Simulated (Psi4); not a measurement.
**C4H6S (2,3-dihydrothiophene) at B2PLYP/def2-SVP (density fitting for correlation)**

Aim: the vertical singlet–triplet gap of C4H6S (2,3-dihydrothiophene) at B2PLYP/def2-SVP (density fitting for correlation), from 2 runs. 

Program for the calculation: Psi4 1.11.

1 further run of the same task is left out (set aside as unsound or not needed).

## 1. The molecule

C4H6S has 11 atoms, charge 0, and is taken as a singlet. As SMILES, `C1=CSCC1`. The shape is that of a PBE0-D4/def2-TZVP optimisation. This is one conformer, not always the lowest.

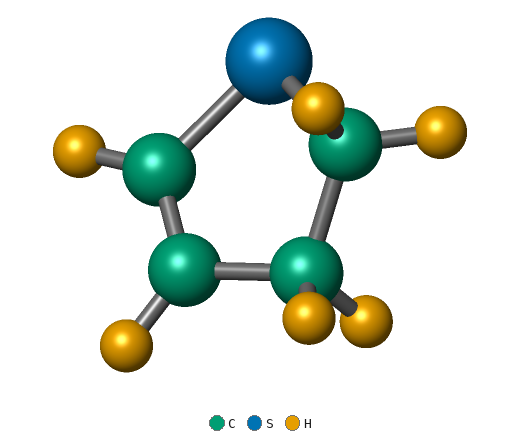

Viewed from a chosen angle; carbon teal, sulfur blue, hydrogen amber.

## 2. The energy at B2PLYP/def2-SVP (density fitting for correlation)

The input, input.inp:

```
memory 1.6 GB

molecule {
  0 1
  C
  C 1 R2
  S 2 R3 1 A3
  C 3 R4 2 A4 1 D4
  C 1 R5 2 A5 3 D5
  H 1 R6 2 A6 3 D6
  H 2 R7 1 A7 6 D7
  H 4 R8 5 A8 1 D8
  H 4 R9 8 A9 5 D9
  H 5 R10 1 A10 6 D10
  H 5 R11 10 A11 1 D11

  R2 = 1.329427
  R3 = 1.748948
  A3 = 115.02227
  R4 = 1.823207
  A4 = 90.28023
  D4 = -12.53656
  R5 = 1.500343
  A5 = 114.2073
  D5 = -2.99443
  R6 = 1.083022
  A6 = 123.16879
  D6 = -178.15712
  R7 = 1.081987
  A7 = 126.2364
  D7 = 0.18227
  R8 = 1.08929
  A8 = 113.31554
  D8 = -148.17598
  R9 = 1.092329
  A9 = 108.87988
  D9 = 123.89012
  R10 = 1.098748
  A10 = 109.40394
  D10 = 76.14089
  R11 = 1.093095
  A11 = 106.88239
  D11 = 122.49899
  units angstrom
  symmetry c1
  no_reorient
  no_com
}

set basis def2-SVP
set puream true
set e_convergence 1e-09
set d_convergence 1e-08
set scf_type pk
set dft_radial_points 99
set dft_spherical_points 590
set num_frozen_docc 9

result = energy('b2plyp')
```

Started as:

```bash
$ psi4 input.inp input.out -n 1
```

input.out:

```text
[...]
  Running in c1 symmetry.
[...]
  Nuclear repulsion =  218.161984566861094
[...]
  Multiplicity = 1
[...]
  Nalpha       = 23
  Nbeta        = 23
[...]
    Number of basis functions: 104
[...]
   @RKS iter   1:  -553.21349016002728   -1.85967e-02   5.67117e-03 DIIS/ADIIS
[...]
   @RKS iter  13:  -553.41718581127930   -2.38742e-12   2.61476e-09 DIIS
[...]
    Orbital Energies [Eh]
    ---------------------
    Doubly Occupied:
       1A    -90.120847     2A    -10.651401     3A    -10.645346
       4A    -10.634599     5A    -10.623536     6A     -8.351964
       7A     -6.204000     8A     -6.201162     9A     -6.196407
      10A     -0.972942    11A     -0.831279    12A     -0.823399
      13A     -0.672536    14A     -0.620945    15A     -0.570324
      16A     -0.543591    17A     -0.458576    18A     -0.446230
      19A     -0.435569    20A     -0.418478    21A     -0.376791
      22A     -0.356535    23A     -0.242826
[...]
  @RKS Final Energy:  -553.41718581127930
   => Energetics <=
    Nuclear Repulsion Energy =            218.1619845668610935
    One-Electron Energy =               -1191.3765757958026370
    Two-Electron Energy =                 443.5108000135345492
    DFT Exchange-Correlation Energy =     -23.7133945958723196
    Empirical Dispersion Energy =           0.0000000000000000
    VV10 Nonlocal Energy =                  0.0000000000000000
    Total Energy =                       -553.4171858112792961
[...]
 Multipole Moments:
 ------------------------------------------------------------------------------------
     Multipole            Electronic (a.u.)      Nuclear  (a.u.)        Total (a.u.)
 ------------------------------------------------------------------------------------
 L = 1.  Multiply by 2.5417464519 to convert [e a0] to [Debye]
 Dipole X            :          0.3516943           -0.4174777           -0.0657835
 Dipole Y            :         -0.0127252            0.0583363            0.0456111
 Dipole Z            :          4.8298773           -5.4257993           -0.5959220
 Magnitude           :                                                    0.6012744
[...]
```

Run time: 29 s. Hardware: 1 thread of Intel Xeon Platinum 8488C (Sapphire Rapids), shared host; peak memory 0.7 GiB.

## 3. The triplet, same level

The input, c4h6s.xyz:

```xyz
11
C4H6S
C      0.280500     1.058200    -0.374100
C      1.266700     0.759000     0.465700
S      1.220700    -0.865500     1.112000
C     -0.478300    -1.076400     0.485100
C     -0.649000    -0.083500    -0.663200
H      0.197200     2.015800    -0.873100
H      2.082600     1.409500     0.751800
H     -0.623300    -2.113100     0.183800
H     -1.164400    -0.846900     1.303500
H     -0.374400    -0.543900    -1.622300
H     -1.692700     0.229900    -0.748800
```

The input, c4h6s_ase.py:

```python
import numpy as np
from ase.calculators.psi4 import Psi4
from ase.io import read

a = read('c4h6s.xyz')
calc = Psi4(atoms=a, method='b2plyp', basis='def2-SVP', memory='1600MB', num_threads=1, charge=0, multiplicity=3, label='calc', reference='uks')
calc.psi4.set_options({'puream': True, 'e_convergence': 1e-09, 'd_convergence': 1e-08, 'scf_type': 'pk', 'dft_radial_points': 99, 'dft_spherical_points': 590, 'num_frozen_docc': 9, 'maxiter': 200})
a.calc = calc

print(f'energy: {a.get_potential_energy():.6f} eV')
```

Started as:

```bash
$ python c4h6s_ase.py
```

calc.dat:

```text
[...]
  Running in c1 symmetry.
[...]
  Nuclear repulsion =  218.161995706554393
[...]
  Multiplicity = 3
[...]
  Nalpha       = 24
  Nbeta        = 22
[...]
    Number of basis functions: 104
[...]
   @UKS iter   1:  -552.95142314241150    2.43471e-01   7.00469e-03 DIIS/ADIIS
[...]
   @UKS iter  17:  -553.28683073341369   -3.97904e-12   5.18870e-09 DIIS
[...]
   @S^2 Observed:                2.013563971E+00
[...]
    Orbital Energies [Eh]
    ---------------------
    Alpha Occupied:
       1A    -90.148955     2A    -10.657572     3A    -10.633606
       4A    -10.616952     5A    -10.611118     6A     -8.377822
       7A     -6.228501     8A     -6.227350     9A     -6.225483
      10A     -0.986422    11A     -0.845212    12A     -0.834188
      13A     -0.679996    14A     -0.627018    15A     -0.571167
      16A     -0.553647    17A     -0.461390    18A     -0.455549
      19A     -0.441054    20A     -0.421861    21A     -0.408696
      22A     -0.383906    23A     -0.294187    24A     -0.130280
    Alpha Virtual:
      25A      0.094053    26A      0.114600    27A      0.144904
[...]
  @UKS Final Energy:  -553.28683073341369
   => Energetics <=
    Nuclear Repulsion Energy =            218.1619957065543929
    One-Electron Energy =               -1191.0337586933353577
    Two-Electron Energy =                 443.3147199649522463
    DFT Exchange-Correlation Energy =     -23.7297877115849865
    Empirical Dispersion Energy =           0.0000000000000000
    VV10 Nonlocal Energy =                  0.0000000000000000
    Total Energy =                       -553.2868307334136944
[...]
 Multipole Moments:
 ------------------------------------------------------------------------------------
     Multipole            Electronic (a.u.)      Nuclear  (a.u.)        Total (a.u.)
 ------------------------------------------------------------------------------------
 L = 1.  Multiply by 2.5417464519 to convert [e a0] to [Debye]
 Dipole X            :          3.7444819           -4.2351028           -0.4906208
 Dipole Y            :         -1.5302894            1.4087494           -0.1215400
 Dipole Z            :          2.9159450           -3.1138911           -0.1979461
 Magnitude           :                                                    0.5428291
[...]
```

Standard output:

```text
energy: -15061.496725 eV
```

Wall time 52 s (1 thread of Intel Xeon Platinum 8488C (Sapphire Rapids), shared host); peak memory 0.7 GiB.

## 4. What came out

Level: B2PLYP/def2-SVP (density fitting for correlation), 9 core orbitals frozen.

```
                                                         quantity          value
                                            singlet: total energy  -553.64051 Eh
                       singlet: HOMO energy (SCF part's orbitals)       -6.61 eV
                       singlet: LUMO energy (SCF part's orbitals)        1.96 eV
                     singlet: HOMO–LUMO gap (SCF part's orbitals)        8.57 eV
                                            triplet: total energy  -553.49980 Eh
triplet: HOMO energy (SCF part's orbitals) (highest over α and β)       -3.55 eV
 triplet: LUMO energy (SCF part's orbitals) (lowest over α and β)       -1.59 eV
                                                    triplet: ⟨S²⟩          2.014
                 vertical energy of the triplet above the singlet       3.829 eV
```

**Reading.** At this shape the triplet lies 3.83 eV (88 kcal/mol) above the singlet.
